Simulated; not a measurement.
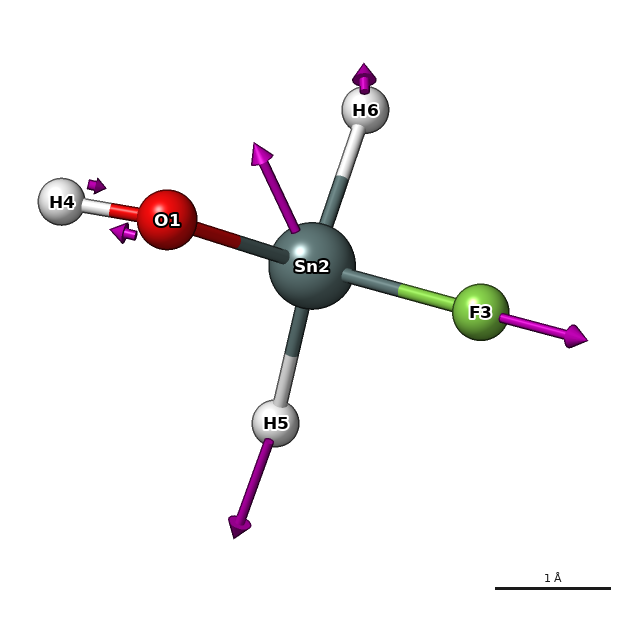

Arrows show the forces on the atoms, 0.7 Å of arrow for 1 eV/Å; forces under a tenth of the largest aren't drawn. Level of theory: ωB97X-V/def2-TZVPP.

> On which atom is the force largest, and how large is it?

On H5: 1.52 eV/Å.

> Along which bond is the force strongest?

Sn2–H5, now 1.610 Å: the forces push its atoms apart, so a first step downhill lengthens it.

List the force components in the frame of the picture (x right, y up, z towards the viewer), in eV/Å.

```json
{"atom": "O1", "Fx": "−0.33", "Fy": "0.08", "Fz": "−0.09"}
{"atom": "Sn2", "Fx": "−0.53", "Fy": "1.12", "Fz": "0.36"}
{"atom": "F3", "Fx": "1.08", "Fy": "−0.29", "Fz": "0.74"}
{"atom": "H4", "Fx": "0.24", "Fy": "−0.05", "Fz": "0.00"}
{"atom": "H5", "Fx": "−0.44", "Fy": "−1.23", "Fz": "−0.77"}
{"atom": "H6", "Fx": "−0.01", "Fy": "0.37", "Fz": "−0.25"}
```

Cost: the wB97X-V/def2-TZVPP run behind this (6 atoms in its input) took 1.4 s (wall time) on 8 threads (processor not recorded). The program was a development build.
